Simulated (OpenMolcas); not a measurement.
## Run report: C3H10OSi, single-point calculation (part 1 of 3)

The run: single-point calculation of C3H10OSi, SMILES C[Si](C)(C)O. Method and program: CASSCF/ANO-R1, sfX2C (OpenMolcas 26.06).

The geometry comes from this level: PBE0-D4/def2-TZVP.

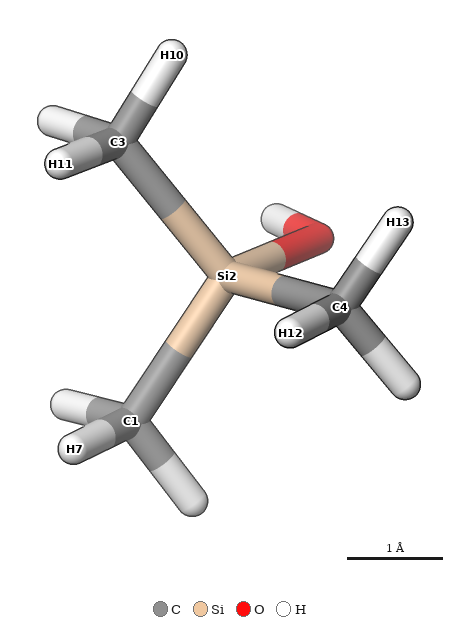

Fig. 1: The structure as given in the input (stick view, seen at a tilt; atoms are numbered from 1 in the order of the input).

## Input file
```
* C3H10OSi CASSCF
>>> EXPORT MOLCAS_PRINT=2

&gateway
  coord=mol.xyz
  basis=ANO-R0
  group=NoSym

&seward

&rasscf
  fileorb=$CurrDir/step1.LocOrb
  alter=2
  1 24 25
  1 26 39
  spin=1
  nactel=2 0 0
  inactive=24
  ras2=2
  orblisting=Nothing
>>> COPY $Project.RunFile RUNFIL1
>>> COPY $Project.RasOrb INPORB

&gateway
  coord=mol.xyz
  basis=ANO-R1
  group=NoSym
  ricd

&seward
>>> COPY $Project.RunFile RUNFIL2

&expbas

&rasscf
  fileorb=$Project.ExpOrb
  spin=1
  nactel=2 0 0
  inactive=24
  ras2=2
  orblisting=Nothing
  orbappear=Compact
```

## File mol.xyz
```
15

C     -1.759880     0.191150     0.071540
Si     0.089930     0.200980    -0.204700
C      0.959910     0.370300     1.442320
C      0.639300    -1.339490    -1.093220
O      0.516200     1.448090    -1.213440
H     -2.095970     1.106050     0.568270
H     -2.057470    -0.651720     0.702020
H     -2.296730     0.107790    -0.876880
H      0.664600     1.288070     1.959260
H      2.044780     0.393380     1.311290
H      0.718200    -0.468650     2.101280
H      0.405110    -2.234400    -0.510590
H      1.717690    -1.322690    -1.268870
H      0.142180    -1.426990    -2.062380
H      0.312140     2.338130    -0.925910
```

Machine: 1 thread of Intel Xeon (Granite Rapids), 64 GiB of memory available, shared host.

Launched with:
```bash
export MOLCAS_MEM=1860
pymolcas step2.inp > step2.log
```

## What the program printed
```
--- Start Module: gateway ---

                                              &GATEWAY

                       available to each process: 1.9 GB of memory, 1 thread

++    Symmetry information:
      ---------------------

                    Character Table for C1

                             E
                    a        1  x, y, xy, Rz, z, xz, Ry, yz, Rx, I
--

++    Basis set information:
      ----------------------

      Basis set label: C.ANO-R...2S1P.

      Electronic valence basis set:
      ------------------
      Associated Effective Charge   6.000000 au
      Associated Actual Charge      6.000000 au
      Nuclear Model: Finite nucleus - Gaussian distribution
        Gaussian exponent, Xi/bohr**(-2):  6.80775E+08

      Shell  nPrim  nBasis  Cartesian Spherical Contaminant
         s      12       2        X
         p       7       1        X

      Basis set label: SI.ANO-R...3S2P.

      Electronic valence basis set:
      ------------------
      Associated Effective Charge  14.000000 au
      Associated Actual Charge     14.000000 au
      Nuclear Model: Finite nucleus - Gaussian distribution
        Gaussian exponent, Xi/bohr**(-2):  4.34677E+08

      Shell  nPrim  nBasis  Cartesian Spherical Contaminant
         s      16       3        X
         p      11       2        X

      Basis set label: C.ANO-R...2S1P.

      Electronic valence basis set:
      ------------------
      Associated Effective Charge   6.000000 au
      Associated Actual Charge      6.000000 au
      Nuclear Model: Finite nucleus - Gaussian distribution
        Gaussian exponent, Xi/bohr**(-2):  6.80775E+08

      Shell  nPrim  nBasis  Cartesian Spherical Contaminant
         s      12       2        X
         p       7       1        X

      Basis set label: O.ANO-R...2S1P.

      Electronic valence basis set:
      ------------------
      Associated Effective Charge   8.000000 au
      Associated Actual Charge      8.000000 au
      Nuclear Model: Finite nucleus - Gaussian distribution
        Gaussian exponent, Xi/bohr**(-2):  5.86314E+08

      Shell  nPrim  nBasis  Cartesian Spherical Contaminant
         s      13       2        X
         p       8       1        X

      Basis set label: H.ANO-R...1S.

      Electronic valence basis set:
      ------------------
      Associated Effective Charge   1.000000 au
      Associated Actual Charge      1.000000 au
      Nuclear Model: Finite nucleus - Gaussian distribution
        Gaussian exponent, Xi/bohr**(-2):  2.12482E+09

      Shell  nPrim  nBasis  Cartesian Spherical Contaminant
         s       7       1        X
--

++    Molecular structure info:
      -------------------------

                    ************************************************
                    **** Cartesian Coordinates / bohr, angstrom ****
                    ************************************************

     Center  Label                x              y              z                     x              y              z
        1      C1              -3.325691       0.361221       0.135191             -1.759880       0.191150       0.071540
        2      SI2              0.169943       0.379797      -0.386827              0.089930       0.200980      -0.204700
        3      C3               1.813967       0.699766       2.725590              0.959910       0.370300       1.442320
        4      C4               1.208102      -2.531269      -2.065886              0.639300      -1.339490      -1.093220
        5      O5               0.975477       2.736494      -2.293069              0.516200       1.448090      -1.213440
        6      H6              -3.960809       2.090132       1.073875             -2.095970       1.106050       0.568270
        7      H7              -3.888055      -1.231572       1.326626             -2.057470      -0.651720       0.702020
        8      H8              -4.340191       0.203694      -1.657063             -2.296730       0.107790      -0.876880
        9      H9               1.255912       2.434100       3.702465              0.664600       1.288070       1.959260
       10      H10              3.864074       0.743380       2.477979              2.044780       0.393380       1.311290
       11      H11              1.357201      -0.885620       3.970844              0.718200      -0.468650       2.101280
       12      H12              0.765547      -4.222404      -0.964875              0.405110      -2.234400      -0.510590
       13      H13              3.245964      -2.499522      -2.397817              1.717690      -1.322690      -1.268870
       14      H14              0.268681      -2.696620      -3.897333              0.142180      -1.426990      -2.062380
       15      H15              0.589859       4.418425      -1.749716              0.312140       2.338130      -0.925910

                    ***************************************
                    *    InterNuclear Distances / bohr    *
                    ***************************************

               1 C1            2 SI2           3 C3            4 C4            5 O5            6 H6
    1 C1       0.000000
    2 SI2      3.534446        0.000000
    3 C3       5.765489        3.534449        0.000000
    4 C4       5.810897        3.517289        5.810757        0.000000
    5 O5       5.480731        3.136345        5.480718        5.277788        0.000000
    6 H6       2.067277        4.703404        6.165170        7.611379        6.010076        0.000000
    7 H7       2.067066        4.690392        6.180633        6.258527        7.245804        3.332100
    8 H8       2.065478        4.688904        7.571485        6.199251        5.922491        3.340748
    9 H9       6.165497        4.703381        2.067275        7.611245        6.009702        5.851665
   10 H10      7.571488        4.688914        2.065467        6.198728        5.922786        8.063129
   11 H11      6.180318        4.690432        2.067061        6.258794        7.245828        6.747501
   12 H12      6.241634        4.676445        6.240711        2.065918        7.087625        8.145124
   13 H13      7.601752        4.668668        6.207685        2.064962        5.708059        9.222534
   14 H14      6.207347        4.668806        7.601740        2.064958        5.708936        8.094102
   15 H15      5.945193        4.283026        5.946027        6.984300        1.809096        5.839709

               7 H7            8 H8            9 H9           10 H10          11 H11          12 H12
    7 H7       0.000000
    8 H8       3.341678        0.000000
    9 H9       6.748493        8.063226        0.000000
   10 H10      8.082175        9.203249        3.340719        0.000000
   11 H11      5.884240        8.082092        3.332090        3.341661        0.000000
   12 H12      5.987659        6.792497        8.144542        6.790665        5.987111        0.000000
   13 H13      8.146986        8.087387        8.094094        5.888282        6.836076        3.342770
   14 H14      6.834806        5.888322        9.222572        8.087340        8.146951        3.342784
   15 H15      7.838244        6.486751        5.840159        6.488439        7.838783        8.678178

              13 H13          14 H14          15 H15
   13 H13      0.000000
   14 H14      3.339402        0.000000
   15 H15      7.438610        7.439038        0.000000

                    *******************************************
                    *    InterNuclear Distances / angstrom    *
                    *******************************************

               1 C1            2 SI2           3 C3            4 C4            5 O5            6 H6
    1 C1       0.000000
    2 SI2      1.870348        0.000000
    3 C3       3.050965        1.870350        0.000000
    4 C4       3.074994        1.861269        3.074920        0.000000
    5 O5       2.900278        1.659682        2.900271        2.792885        0.000000
    6 H6       1.093956        2.488934        3.262467        4.027768        3.180395        0.000000
    7 H7       1.093844        2.482049        3.270650        3.311870        3.834314        1.763272
    8 H8       1.093004        2.481261        4.006657        3.280502        3.134047        1.767848
    9 H9       3.262641        2.488922        1.093955        4.027697        3.180197        3.096568
   10 H10      4.006659        2.481266        1.092998        3.280226        3.134203        4.266824
   11 H11      3.270483        2.482070        1.093841        3.312011        3.834327        3.570624
   12 H12      3.302930        2.474668        3.302442        1.093237        3.750610        4.310214
   13 H13      4.022674        2.470553        3.284965        1.092731        3.020575        4.880355
   14 H14      3.284787        2.470626        4.022668        1.092729        3.021039        4.283215
   15 H15      3.146060        2.266480        3.146502        3.695932        0.957332        3.090241

               7 H7            8 H8            9 H9           10 H10          11 H11          12 H12
    7 H7       0.000000
    8 H8       1.768340        0.000000
    9 H9       3.571149        4.266875        0.000000
   10 H10      4.276903        4.870150        1.767833        0.000000
   11 H11      3.113806        4.276859        1.763266        1.768331        0.000000
   12 H12      3.168533        3.594435        4.309906        3.593465        3.168243        0.000000
   13 H13      4.311200        4.279661        4.283210        3.115944        3.617496        1.768918
   14 H14      3.616823        3.115966        4.880375        4.279636        4.311181        1.768925
   15 H15      4.147820        3.432641        3.090479        3.433534        4.148105        4.592294

              13 H13          14 H14          15 H15
   13 H13      0.000000
   14 H14      1.767136        0.000000
   15 H15      3.936343        3.936569        0.000000

                    **************************************
                    *    Valence Bond Angles / degree    *
                    **************************************
                          Atom centers                 Phi
                      6 H6       1 C1       7 H7       107.41
                      6 H6       1 C1       8 H8       107.87
                      7 H7       1 C1       8 H8       107.92
                      9 H9       3 C3      10 H10      107.87
                      9 H9       3 C3      11 H11      107.41
                     10 H10      3 C3      11 H11      107.92
                     12 H12      4 C4      13 H13      108.04
                     12 H12      4 C4      14 H14      108.04
                     13 H13      4 C4      14 H14      107.92
--

            Nuclear Potential Energy            251.48905550 au

--- Stop Module: gateway /rc=_RC_ALL_IS_WELL_ ---

--- Start Module: seward ---

                                              &SEWARD

                       available to each process: 1.9 GB of memory, 1 thread

               SEWARD will generate:
                  Multipole Moment integrals up to order  2
                  Kinetic Energy integrals
                  Nuclear Attraction integrals (finite nuclei - Gaussian type)
                  One-Electron Hamiltonian integrals
                  Velocity integrals
                  Relativistic X2C integrals
                  Orbital angular momentum around (  0.1762   0.3897  -0.4005 )
                  Velocity quadrupole around (  0.1762   0.3897  -0.4005 )
                  Atomic mean-field integrals
                  Two-Electron Repulsion integrals

                   Integrals are discarded if absolute value <: 1.00E-14
                   Integral cutoff threshold is set to       <: 1.00E-16

            Nuclear Potential Energy            251.48905550 au

      Basis set specifications :
      Symmetry species         a
      Basis functions           39

--- Stop Module: seward /rc=_RC_ALL_IS_WELL_ ---
--- Module seward spent 2 seconds ---

--- Start Module: rasscf ---

                                              &RASSCF

                       available to each process: 1.9 GB of memory, 1 thread

      Header of the ONEINT file:
      --------------------------

      OrdInt status: non-squared

      Cartesian coordinates in angstrom:
      -----------------------------------------------------
      No.  Label        X            Y            Z
      -----------------------------------------------------
       1   C1        -1.75988000   0.19115000   0.07154000
       2   SI2        0.08993000   0.20098000  -0.20470000
       3   C3         0.95991000   0.37030000   1.44232000
       4   C4         0.63930000  -1.33949000  -1.09322000
       5   O5         0.51620000   1.44809000  -1.21344000
       6   H6        -2.09597000   1.10605000   0.56827000
       7   H7        -2.05747000  -0.65172000   0.70202000
       8   H8        -2.29673000   0.10779000  -0.87688000
       9   H9         0.66460000   1.28807000   1.95926000
      10   H10        2.04478000   0.39338000   1.31129000
      11   H11        0.71820000  -0.46865000   2.10128000
      12   H12        0.40511000  -2.23440000  -0.51059000
      13   H13        1.71769000  -1.32269000  -1.26887000
      14   H14        0.14218000  -1.42699000  -2.06238000
      15   H15        0.31214000   2.33813000  -0.92591000
      -----------------------------------------------------
      Nuclear repulsion energy =  251.48905550

++    Wave function specifications:
      -----------------------------

      Number of closed shell electrons          48
      Number of electrons in active shells       2
      Max number of holes in RAS1 space          0
      Max nr of electrons in RAS3 space          0
      Number of inactive orbitals               24
      Number of active orbitals                  2
      Number of secondary orbitals              13
      Spin quantum number                      0.0
      State symmetry                             1
--

++    Orbital specifications:
      -----------------------

      Symmetry species                           1
                                                 a
      Frozen orbitals                            0
      Inactive orbitals                         24
      Active orbitals                            2
      RAS1 orbitals                              0
      RAS2 orbitals                              2
      RAS3 orbitals                              0
      Secondary orbitals                        13
      Deleted orbitals                           0
      Number of basis functions                 39
--

++    CI expansion specifications:
      ----------------------------

      Number of CSFs                             3
      Number of spin combinations                3
      Number of determinants                     4
      Number of root(s) required                 1
      Root chosen for geometry opt.              1
      CI root used                               1

      highest root included in the CI            1
      max. size of the explicit Hamiltonian      3
--

++    Optimization specifications:
      ----------------------------

      RASSCF algorithm: Conventional
      Maximum number of macro iterations       200
      Maximum number of SX iterations          100
      Threshold for RASSCF energy            1.000E-08
      Threshold for max MO rotation          1.000E-01
      Threshold for max BLB element          1.000E-04
      Level shift parameter                  5.000E-01
      Make Quasi-Newton update
--

      The MO-coefficients are taken from the file:
      step1.LocOrb
      Title:Localised orbitals

      Total molecular charge    0.00

      Molecular orbitals exchanged:
        In symmetry  1 :  24  25
        In symmetry  1 :  26  39
```

The OpenMolcas run behind this (15 atoms in its input) took 18 s of wall time on one thread of Intel Xeon 6975P-C (Granite Rapids). The machine was shared with other jobs.
